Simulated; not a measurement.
# Geometry relaxation of GeCl₂F₃

- system: GeCl₂F₃, multiplicity 2
- method: UKS PBE-D4/def2-SVP

The input holds or restrains some coordinates. It belongs to a series of runs on one base structure; here: pulled along the bonds that form and break, towards end B. Figures and captions count atoms from 1; the log counts them from 0 in places.

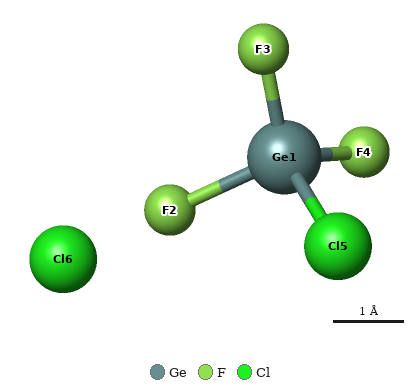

Figure 1. The structure as given in the input (ball-and-stick view, seen at a tilt; atoms are numbered from 1 in the order of the input). Sticks mark near contacts. Bond lengths as drawn: Cl–Ge 2.22 Å and F–Ge 1.68 to 1.93 Å.

**Results in brief**

```tsv
quantity	value
outcome	converged under the restraints of the input
total energy	−89666.0995 eV
mean-field energy	−89665.9593 eV
⟨S²⟩	0.752
largest force (length of the vector) at the end, held atoms and coordinates included	3.038 eV/Å
hardware	4 threads of Arm Neoverse V1, 24 GiB of memory available, shared host
wall time	15 s (CPU time 55 s)
peak memory	0.2 GiB
```

**The input**
```yaml
crystal:
  periodic: [false, false, false]
  atoms:
    - { symbol: Ge, position_ang: [0.0, 0.0, 0.0] }
    - { symbol: F, position_ang: [0.0, 0.0, 1.93] }
    - { symbol: F, position_ang: [1.5842, 0.0, -0.5594] }
    - { symbol: F, position_ang: [-0.7913, 1.3709, -0.5594] }
    - { symbol: Cl, position_ang: [-1.0456, -1.8115, -0.7393] }
    - { symbol: Cl, position_ang: [0.0, 0.0, 3.73] }
magnetization:
  spin_polarized: true
  initial_magnetization: 1
basis:
  gaussian: { orbitals: def2-SVP }
hamiltonian:
  xc: pbe
  dispersion: d4
relax:
  f_tol: 0.15
  max_steps: 25
  restrain:
    - { distance: [1, 5], at: 1.5, k: 30.0 }
    - { distance: [0, 1], at: 2.88, k: 30.0 }
```

Launched with:
```bash
dft run input.yaml --threads 4 --pin off --max-ram 5120MiB --backend cpu --events-out ev --progress --plain --runs-dir out
```

**The program's output**
```
The last accepted step is kept in [file] (removed where the run ends without a failure and the disk answers)
Engine: dft, aarch64-unknown-linux-gnu
Functional definition: PBE
  parameter kappa = 0.804
  parameter beta = 0.06672455060314922
  exchange = pbe_x(kappa = kappa, mu = beta*pi^2/3)
  correlation = pbe_c(beta = beta)
1185 factors; their error is unknown
mean field evaluation 1: about -89662.5357 eV, gradient 3.8e1 eV
mean field evaluation 2: about -89643.1002 eV, gradient 8.8e1 eV
mean field evaluation 4: about -89666.8044 eV, gradient 5.2e0 eV
mean field evaluation 8: about -89666.9127 eV, gradient 1.3e-1 eV
mean field evaluation 16: about -89666.8276 eV, gradient 7.4e-4 eV
mean field -89666.82758491 eV, -3295.1951353867 hartree, gradient 4.4e-5 eV, S^2 0.751819; 2 other end points of the search recorded, 0 dependent functions left out
the calculation of the forces begins
reference -89666.82761600 eV, -3295.1951365291 hartree; 47, 46 occupied and 63, 64 virtual orbitals, 1185 factors
relax step   1: F+E_penalty+E_count = -89666.98774240 eV  Δ(F+E_penalty+E_count) = +0.000e0 eV  max|allowed force component| = 5.341e0 eV/Å  E_restraint = 14.88750000 eV  max|allowed force component, restraints' pulls added| = 3.216e1 eV/Å  Δτ_max = 0.0000 Å  (66 SCF iters, accepted)
  distance F 1 - Cl 5 = 1.8000 Å
  distance Ge 0 - F 1 = 1.9300 Å
these checks for a lower state are left out or cut short: starts, cluster_reference, orbital_swaps, neighbouring_geometries, increment
1185 factors; their error is unknown
mean field evaluation 32: about -89666.1735 eV, gradient 5.8e-2 eV
mean field -89666.17359384 eV, -3295.1711016583 hartree, gradient 2.4e-5 eV, S^2 0.752208; 0 other end points of the search recorded, 0 dependent functions left out
the calculation of the forces begins
reference -89666.17362588 eV, -3295.1711028356 hartree; 47, 46 occupied and 63, 64 virtual orbitals, 1185 factors
relax step   2: F+E_penalty+E_count = -89666.32677950 eV  Δ(F+E_penalty+E_count) = +6.610e-1 eV  max|allowed force component| = 4.010e0 eV/Å  E_restraint = 5.89995504 eV  max|allowed force component, restraints' pulls added| = 1.998e1 eV/Å  Δτ_max = 0.1910 Å  (38 SCF iters, accepted)
  distance F 1 - Cl 5 = 1.7082 Å
  distance Ge 0 - F 1 = 2.2884 Å
these checks for a lower state are left out or cut short: starts, cluster_reference, orbital_swaps, neighbouring_geometries, increment
1185 factors; their error is unknown
mean field -89665.35081211 eV, -3295.1408649873 hartree, gradient 1.3e-5 eV, S^2 0.751627; 0 other end points of the search recorded, 0 dependent functions left out
the calculation of the forces begins
reference -89665.35084553 eV, -3295.1408662154 hartree; 47, 46 occupied and 63, 64 virtual orbitals, 1185 factors
relax step   3: F+E_penalty+E_count = -89665.50094378 eV  Δ(F+E_penalty+E_count) = +8.258e-1 eV  max|allowed force component| = 5.195e0 eV/Å  E_restraint = 0.87423989 eV  max|allowed force component, restraints' pulls added| = 4.231e0 eV/Å  Δτ_max = 0.1946 Å  (38 SCF iters, accepted)
  distance F 1 - Cl 5 = 1.5681 Å
  distance Ge 0 - F 1 = 2.6484 Å
these checks for a lower state are left out or cut short: starts, cluster_reference, orbital_swaps, neighbouring_geometries, increment
1185 factors; their error is unknown
mean field -89665.73136082 eV, -3295.1548498944 hartree, gradient 2.6e-5 eV, S^2 0.751777; 0 other end points of the search recorded, 0 dependent functions left out
the calculation of the forces begins
reference -89665.73139436 eV, -3295.1548511272 hartree; 47, 46 occupied and 63, 64 virtual orbitals, 1185 factors
relax step   4: F+E_penalty+E_count = -89665.87256601 eV  Δ(F+E_penalty+E_count) = -3.716e-1 eV  max|allowed force component| = 3.356e0 eV/Å  E_restraint = 0.18698337 eV  max|allowed force component, restraints' pulls added| = 1.199e0 eV/Å  Δτ_max = 0.1942 Å  (35 SCF iters, accepted)
  distance F 1 - Cl 5 = 1.5975 Å
  distance Ge 0 - F 1 = 2.8255 Å
these checks for a lower state are left out or cut short: starts, cluster_reference, orbital_swaps, neighbouring_geometries, increment
1185 factors; their error is unknown
mean field -89665.96490300 eV, -3295.1634324112 hartree, gradient 4.0e-5 eV, S^2 0.751562; 0 other end points of the search recorded, 0 dependent functions left out
the calculation of the forces begins
reference -89665.96493567 eV, -3295.1634336119 hartree; 47, 46 occupied and 63, 64 virtual orbitals, 1185 factors
relax step   5: F+E_penalty+E_count = -89666.10619322 eV  Δ(F+E_penalty+E_count) = -2.336e-1 eV  max|allowed force component| = 2.903e0 eV/Å  E_restraint = 0.17698543 eV  max|allowed force component, restraints' pulls added| = 1.222e0 eV/Å  Δτ_max = 0.2000 Å  (35 SCF iters, accepted)
  distance F 1 - Cl 5 = 1.6020 Å
  distance Ge 0 - F 1 = 2.8427 Å
these checks for a lower state are left out or cut short: starts, cluster_reference, orbital_swaps, neighbouring_geometries, increment
1185 factors; their error is unknown
mean field -89665.95923524 eV, -3295.1632241250 hartree, gradient 4.4e-5 eV, S^2 0.751572; 0 other end points of the search recorded, 0 dependent functions left out
the calculation of the forces begins
reference -89665.95926815 eV, -3295.1632253345 hartree; 47, 46 occupied and 63, 64 virtual orbitals, 1185 factors
relax step   6: F+E_penalty+E_count = -89666.09950832 eV  Δ(F+E_penalty+E_count) = +6.685e-3 eV  max|allowed force component| = 2.987e0 eV/Å  E_restraint = 0.14241875 eV  max|allowed force component, restraints' pulls added| = 1.250e-1 eV/Å  Δτ_max = 0.0386 Å  (30 SCF iters, accepted)
  distance F 1 - Cl 5 = 1.5974 Å
  distance Ge 0 - F 1 = 2.8765 Å
1185 factors; their error is unknown
mean field evaluation 64: about -89665.9592 eV, gradient 4.4e-5 eV
```

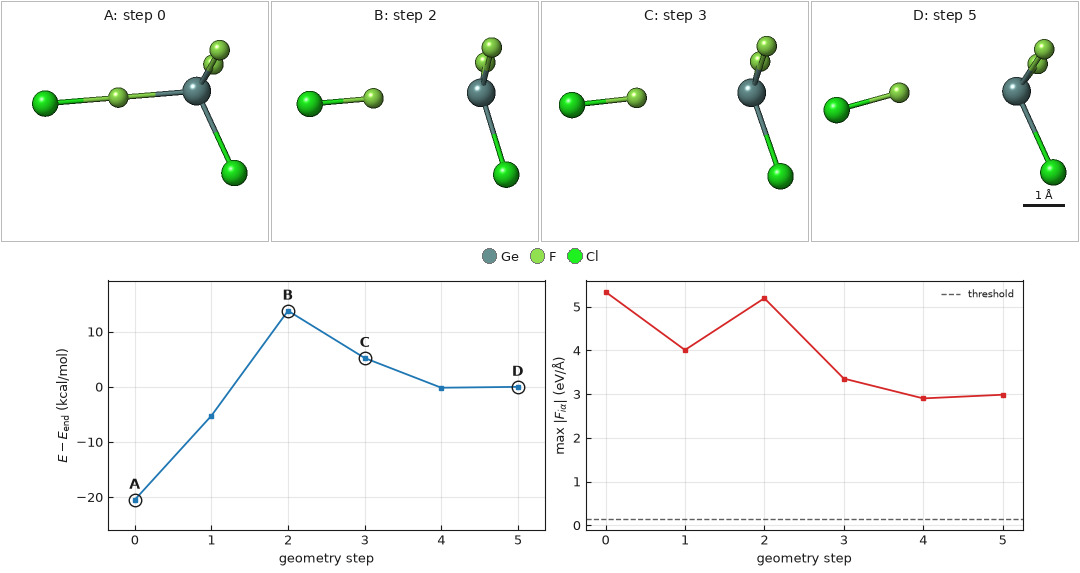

Figure 2. Frames of the restrained relaxation (ball-and-stick view, seen on its broad side) above the curves, on which the letters mark them (the first geometry is step 0 here and step 1 in the log).

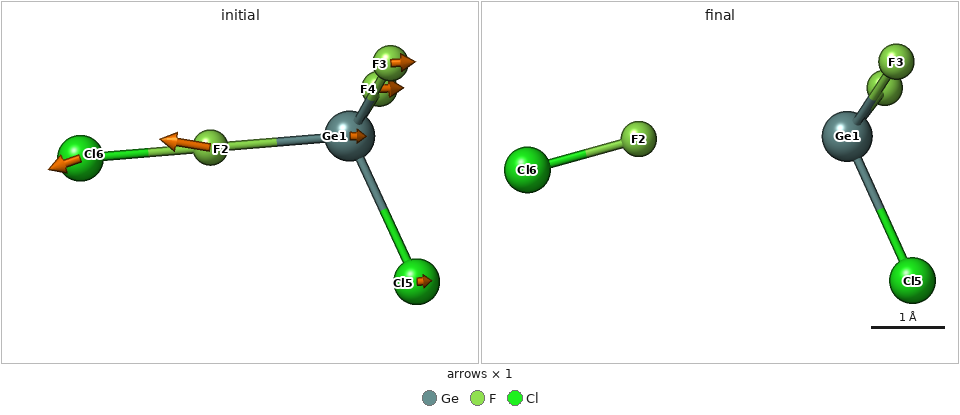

Figure 3. Before (left) and after (right) the restrained relaxation, at one scale (ball-and-stick view, seen on its broad side). The orange arrows give the displacements, at true length. After 5 geometry steps the energy has risen by 20.5 kcal/mol. The largest force component goes from 5.3 to 3 eV/Å. The atom that moves furthest after the best rigid fit is F2 (0.72 Å). Largest moves by element: F 0.72 Å, Cl 0.48 Å, Ge 0.24 Å. Distances before and after: Ge1–F2 1.930 → 2.877 Å, F2–Cl6 1.800 → 1.597 Å, Ge1–F3 1.680 → 1.758 Å, Ge1–Cl5 2.218 → 2.190 Å. Bonds break: Ge1–F2 (1.93 → 2.88 Å). Among the angles that change: F3–Ge1–F4 109.5° → 106.8°. (Atoms are counted from 1 in the order of the input.)

```
mean field -89665.95923524 eV, -3295.1632241250 hartree, gradient 4.4e-5 eV, S^2 0.751572; 1 other end points of the search recorded, 0 dependent functions left out
the calculation of the forces begins
reference -89665.95926815 eV, -3295.1632253345 hartree; 47, 46 occupied and 63, 64 virtual orbitals, 1185 factors
Total energy: -89666.09954123 eV, -3295.1683802752 hartree
Atom 0 at    -0.010798    -0.021027    -0.240110 Å, force    -0.068142    -0.118815     0.140066 eV/Å
Atom 1 at     0.089510     0.148566     2.629656 Å, force     0.287787     0.473183    -2.986739 eV/Å
Atom 2 at     1.612629    -0.028806    -0.913915 Å, force    -0.017768     0.073424    -0.028861 eV/Å
Atom 3 at    -0.831127     1.381847    -0.909871 Å, force     0.072238     0.021208    -0.028921 eV/Å
Atom 4 at    -1.045126    -1.811050    -0.961939 Å, force     0.016566     0.028978     0.024896 eV/Å
Atom 5 at    -0.067788    -0.110130     4.198079 Å, force    -0.290680    -0.477978     2.879558 eV/Å
Dipole moment:    -0.059105    -0.101579     0.542958 e Å
```

**Trajectory as extended XYZ (Å, eV, eV/Å), 6 frames, from step=1 to step=6**
```
6
Properties=species:S:1:pos:R:3:forces:R:3 step=1 energy=-89666.98774
Ge    0.0000    0.0000    0.0000   -1.4570  -2.6000   1.3984
F     0.0000    0.0000    1.9300    0.0343   0.0596  -5.3406
F     1.5842    0.0000   -0.5594    1.7128   0.1192  -0.5020
F    -0.7913    1.3709   -0.5594   -0.7749   1.5810  -0.5175
Cl   -1.0456   -1.8115   -0.7393    0.4767   0.8260   0.3777
Cl    0.0000    0.0000    3.7300    0.0081   0.0142   4.5840
6
Properties=species:S:1:pos:R:3:forces:R:3 step=2 energy=-89666.32678
Ge   -0.0213   -0.0373   -0.1861   -0.6184  -1.1101   2.6240
F    -0.0031   -0.0055    2.1020   -0.0135  -0.0236  -4.0101
F     1.6249    0.0102   -0.5866    1.4896   0.1016  -0.7375
F    -0.8030    1.4115   -0.5867   -0.6677   1.3610  -0.7434
Cl   -1.0517   -1.8221   -0.7509   -0.2051  -0.3552  -0.4334
Cl    0.0015    0.0027    3.8102    0.0150   0.0263   3.3004
6
Properties=species:S:1:pos:R:3:forces:R:3 step=3 energy=-89665.50094
Ge   -0.0361   -0.0633   -0.3512    0.1339   0.2197   2.7147
F     0.0053    0.0093    2.2959    0.0101   0.0175  -5.1950
F     1.6652    0.0132   -0.6126    1.1175   0.0803  -0.8664
F    -0.8205    1.4481   -0.6127   -0.4926   1.0143  -0.8676
Cl   -1.0671   -1.8488   -0.7814   -0.7568  -1.3108  -0.9295
Cl    0.0005    0.0008    3.8639   -0.0121  -0.0211   5.1438
6
Properties=species:S:1:pos:R:3:forces:R:3 step=4 energy=-89665.87257
Ge   -0.0354   -0.0623   -0.3627    0.3893   0.6728   1.4058
F     0.0171    0.0300    2.4609    0.0411   0.0717  -3.3564
F     1.7055    0.0112   -0.7354   -0.5098  -0.0092  -0.3821
F    -0.8424    1.4819   -0.7353    0.2465  -0.4448  -0.3822
Cl   -1.0917   -1.8915   -0.8832   -0.1230  -0.2132  -0.4929
Cl   -0.0058   -0.0100    4.0577   -0.0442  -0.0773   3.2078
6
Properties=species:S:1:pos:R:3:forces:R:3 step=5 energy=-89666.10619
Ge   -0.0185   -0.0337   -0.2330    0.1838   0.2964   0.1494
F     0.0889    0.1527    2.6016    0.2572   0.4379  -2.9030
F     1.6246   -0.0505   -0.8843   -0.2397   0.1136   0.0324
F    -0.8551    1.3812   -0.8812    0.2118  -0.1412   0.0268
Cl   -1.0341   -1.7921   -0.9780   -0.1513  -0.2609  -0.0972
Cl   -0.0585   -0.0983    4.1769   -0.2618  -0.4459   2.7916
6
Properties=species:S:1:pos:R:3:forces:R:3 step=6 energy=-89666.09951
Ge   -0.0108   -0.0210   -0.2401   -0.0681  -0.1188   0.1401
F     0.0895    0.1486    2.6297    0.2878   0.4732  -2.9867
F     1.6126   -0.0288   -0.9139   -0.0178   0.0734  -0.0289
F    -0.8311    1.3818   -0.9099    0.0722   0.0212  -0.0289
Cl   -1.0451   -1.8111   -0.9619    0.0166   0.0290   0.0249
Cl   -0.0678   -0.1101    4.1981   -0.2907  -0.4780   2.8796
```
